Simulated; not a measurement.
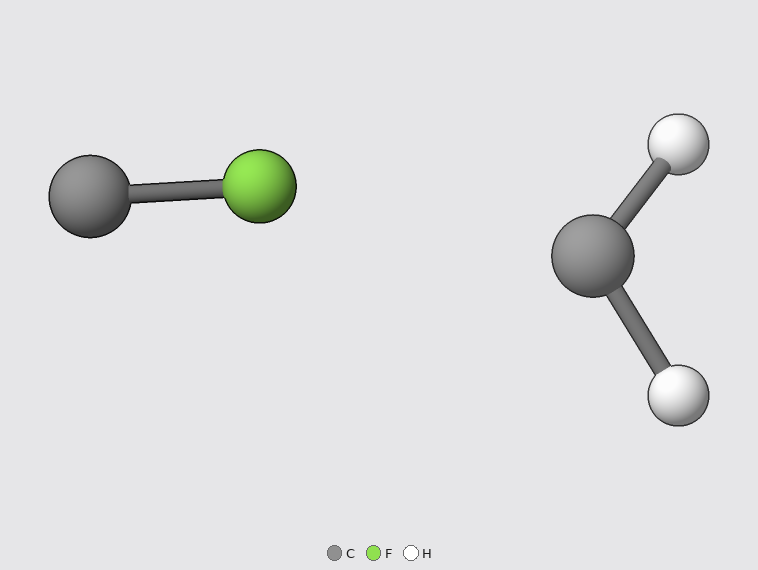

Rendered structure (ball-and-stick style).

State: charge +1, singlet. Computed geometry: PBE0-D4/def2-TZVP optimisation. No frequency run is at hand to confirm it as a minimum.

What does the picture show?

The species is C2H2F(+). Judged by distances it falls into 2 fragments: CH2, CF. This geometry has Cs symmetry. Coordination: 1 C bent.

The PBE0-D4/def2-TZVP run behind this (5 atoms in its input) took 8.5 s of wall time on 2 threads of Arm Neoverse V1. The host was shared, so the time is rough. The program was a development build.
